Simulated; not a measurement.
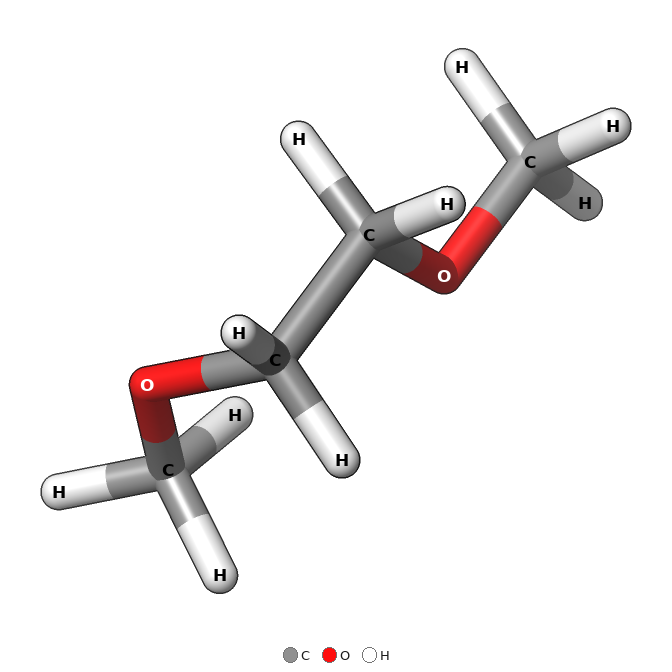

The structure as it stands in the input.

Input:

```yaml
crystal:
  periodic: [false, false, false]
  atoms:
    - {symbol: C, position_ang: [0.628791, -0.973611, 1.949631]}
    - {symbol: O, position_ang: [1.586014, -0.475317, 1.047243]}
    - {symbol: C, position_ang: [1.266501, -0.660374, -0.305797]}
    - {symbol: C, position_ang: [0.344139, 0.387769, -0.880802]}
    - {symbol: O, position_ang: [-0.970556, 0.187058, -0.429131]}
    - {symbol: C, position_ang: [-1.855035, 1.156746, -0.916105]}
    - {symbol: H, position_ang: [-0.314619, -0.422553, 1.897240]}
    - {symbol: H, position_ang: [0.421178, -2.035431, 1.757363]}
    - {symbol: H, position_ang: [1.053866, -0.874818, 2.949257]}
    - {symbol: H, position_ang: [2.212575, -0.611275, -0.853481]}
    - {symbol: H, position_ang: [0.830463, -1.656747, -0.470809]}
    - {symbol: H, position_ang: [0.379725, 0.327388, -1.981448]}
    - {symbol: H, position_ang: [0.703070, 1.386729, -0.589387]}
    - {symbol: H, position_ang: [-1.894466, 1.149429, -2.014759]}
    - {symbol: H, position_ang: [-1.568106, 2.165730, -0.588546]}
    - {symbol: H, position_ang: [-2.846740, 0.926576, -0.526068]}
basis:
  gaussian: {orbitals: def2-SVP}
hamiltonian: {xc: {name: BLYP}, dispersion: d4}
md: {timestep: 0.5 fs, n_steps: 50, ensemble: nvt_langevin, temperature: 700, initial_velocities: maxwell_boltzmann, friction: 0.01, seed: 498}
```

It was started with:

```sh
dft run in.yaml --threads 2 --pin off --events-out ev --progress --plain --max-ram 32768MiB --backend cpu
```

Result (its end):

```
mean field -8393.59946971 eV, -308.4590911259 hartree, gradient 2.2e-5 eV, S^2 0.000000; 1 other end points of the search recorded, 0 dependent functions left out
the calculation of the forces begins
reference -8393.59981442 eV, -308.4591037937 hartree; 25, 25 occupied and 109, 109 virtual orbitals, 1498 factors
md step    50: t =    25.00 fs  T =   592.1 K  F+E_penalty+E_count = -8394.21259251 eV  E_kin = 1.224618 eV  (30 SCF iters, 3 dispersion substeps)
Total energy: -8394.21293722 eV, -308.4816356408 hartree
Atom 0 at     0.595795    -0.822846     1.968027 Å, force     0.866242    -1.749336    -0.714967 eV/Å
Atom 1 at     1.660207    -0.569639     1.062490 Å, force     0.722813     0.967299    -0.932061 eV/Å
Atom 2 at     1.376704    -0.705778    -0.371292 Å, force    -2.257001    -1.555750     2.039781 eV/Å
Atom 3 at     0.334002     0.308973    -0.899303 Å, force     1.623544     0.457301    -1.467140 eV/Å
Atom 4 at    -1.000175     0.173051    -0.479406 Å, force     0.004468    -0.672249     0.194907 eV/Å
Atom 5 at    -1.807556     1.306563    -0.758953 Å, force     2.755296     1.765257     2.120187 eV/Å
Atom 6 at    -0.270132    -0.225491     1.837904 Å, force    -1.469759     0.972027    -0.636112 eV/Å
Atom 7 at     0.280261    -1.919291     1.954813 Å, force     0.119568     0.568724     0.005098 eV/Å
Atom 8 at     0.969523    -0.571138     2.942007 Å, force     0.593611     0.013134     1.159726 eV/Å
Atom 9 at     2.336484    -0.735371    -0.952321 Å, force    -0.528903     0.234247     0.358868 eV/Å
Atom 10 at     0.827998    -1.681827    -0.367283 Å, force     0.464397    -0.351610    -0.892677 eV/Å
Atom 11 at     0.305197     0.162652    -2.054964 Å, force     0.584314     0.772558     1.023534 eV/Å
Atom 12 at     0.830742     1.271725    -0.522138 Å, force    -0.879630    -0.018510    -0.828054 eV/Å
Atom 13 at    -1.978432     1.616843    -1.780760 Å, force    -0.373892    -0.569415    -1.310618 eV/Å
Atom 14 at    -1.155787     2.241419    -0.380668 Å, force    -1.453546    -1.079070    -0.191333 eV/Å
Atom 15 at    -2.693746     1.167104    -0.149153 Å, force    -0.771521     0.245392     0.070861 eV/Å
Dipole moment:    -0.201749     0.160374    -0.206688 e Å
```

The run converged.

The run behind this (16 atoms in its input) needed 1.9 min on 2 threads of AMD EPYC 7R13. The host was shared, and the program was a development build.
